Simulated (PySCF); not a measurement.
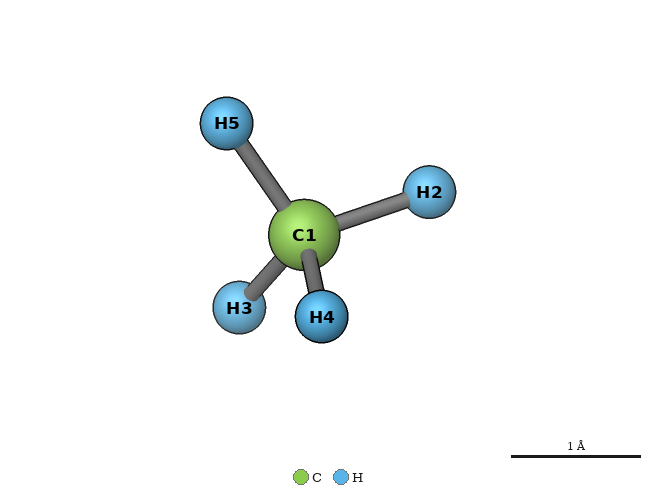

Orthographic view with a scale bar. The geometry was computed by an optimisation with PBE0-D4/def2-TZVP. No frequency run is at hand to confirm it as a minimum.

Write Cartesian coordinates in Å in the frame of the picture: x to the right, y up, z towards the viewer, origin at the mean of the atomic positions.

```xyz
5
CH4
C    0.00   0.00   0.00
H    0.97   0.33  -0.36
H   -0.50  -0.56  -0.78
H    0.14  -0.63   0.88
H   -0.60   0.87   0.27
```

The PBE0-D4/def2-TZVP relaxation behind this (5 atoms in its input) took 2.5 s of wall time on 4 threads of Arm Neoverse V1. The host was shared with other jobs.
